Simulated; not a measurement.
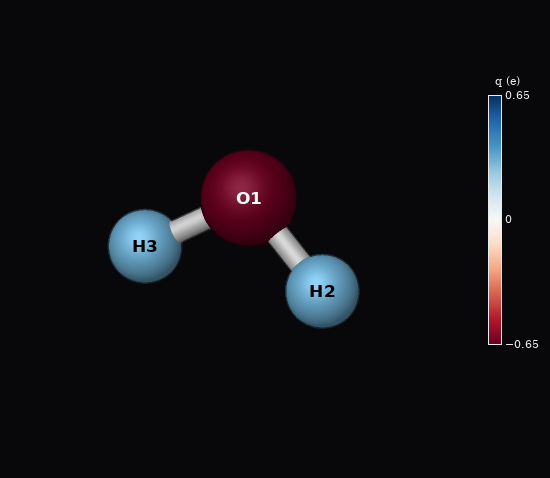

Atoms are coloured by their Mulliken charges. The geometry was computed by an optimisation with PBE0-D4/def2-TZVP. Properties computed with RKS PBE0-D4/def2-TZVP.

List the Mulliken charges.

| atom | value (e) |
| --- | --- |
| O1 | −0.65 |
| H2 | 0.32 |
| H3 | 0.32 |

Mulliken values depend strongly on the basis set and can even reverse the polarity of a bond.

Run time: a run of the PBE0-D4/def2-TZVP vibrational analysis behind this (3 atoms in its input) took 0.95 s of wall time on 4 threads of Arm Neoverse V2. The host was shared, and the program was a development build.
